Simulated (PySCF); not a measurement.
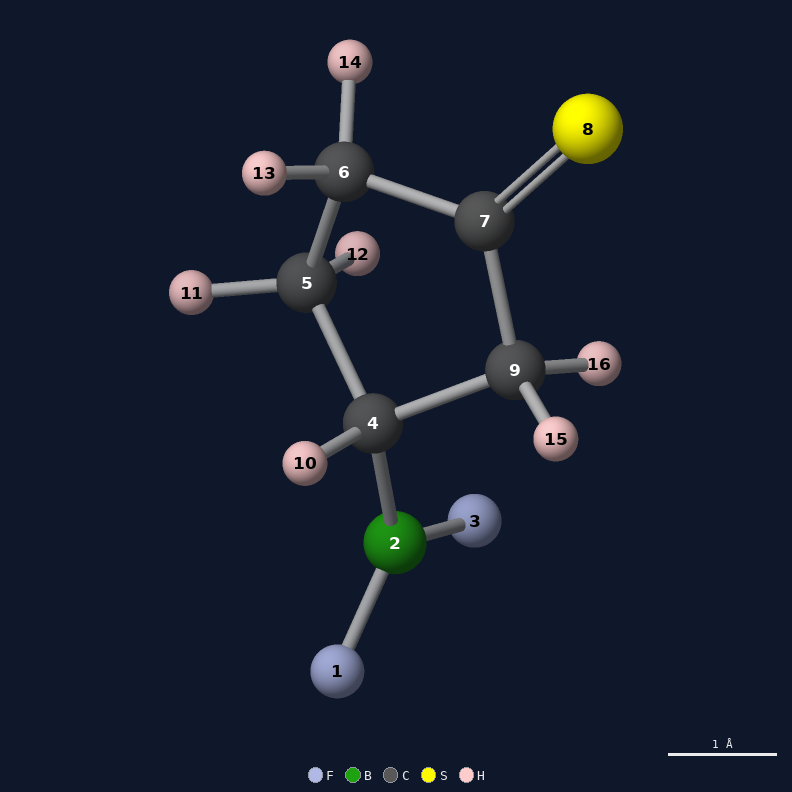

Atoms carry their numbers in the input. Computed geometry: GFN2-xTB optimisation. No frequency run is at hand to confirm it as a minimum.

List the bonds and their lengths.

```json
{"bond": "F1–B2", "length (Å)": "1.316", "order": "single"}
{"bond": "B2–F3", "length (Å)": "1.317", "order": "single"}
{"bond": "B2–C4", "length (Å)": "1.582", "order": "single"}
{"bond": "C4–C5", "length (Å)": "1.545", "order": "single"}
{"bond": "C4–C9", "length (Å)": "1.543", "order": "single"}
{"bond": "C4–H10", "length (Å)": "1.094", "order": "single"}
{"bond": "C5–C6", "length (Å)": "1.529", "order": "single"}
{"bond": "C5–H11", "length (Å)": "1.088", "order": "single"}
{"bond": "C5–H12", "length (Å)": "1.091", "order": "single"}
{"bond": "C6–C7", "length (Å)": "1.494", "order": "single"}
{"bond": "C6–H13", "length (Å)": "1.094", "order": "single"}
{"bond": "C6–H14", "length (Å)": "1.090", "order": "single"}
{"bond": "C7–S8", "length (Å)": "1.617", "order": "double"}
{"bond": "C7–C9", "length (Å)": "1.497", "order": "single"}
{"bond": "C9–H15", "length (Å)": "1.090", "order": "single"}
{"bond": "C9–H16", "length (Å)": "1.095", "order": "single"}
```

Time and hardware: the TDDFT PBE0/def2-SVPD run behind this (16 atoms in its input) took 57 s on one thread (processor not recorded).
